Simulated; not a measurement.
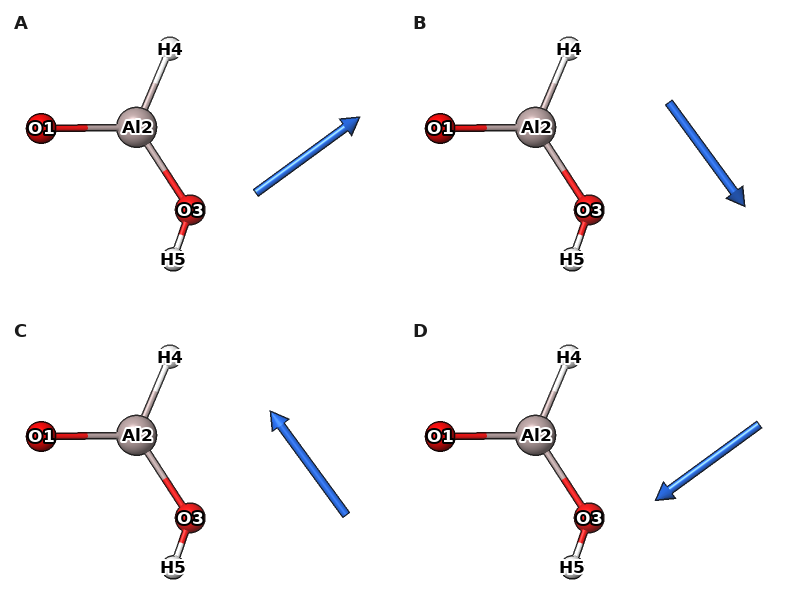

The same molecule four times, each with an arrow. The species is neutral and a spin doublet. The computed structure is the end point of a PBE0-D4/def2-TZVP optimisation. No frequency run is at hand to confirm it as a minimum. Method: UKS PBE0-D4/def2-TZVP.

Which arrow points along the dipole moment, from the negative to the positive end?

Answer. B. The dipole moment is 1.02 D; it points from the side of O1 to the side of H5 (the outermost atoms at the two ends).

Time and hardware: the PBE0-D4/def2-TZVP relaxation behind this (5 atoms in its input) needed 49 s of wall time on 2 threads of Arm Neoverse V1. The host was shared, and the program was a development build.
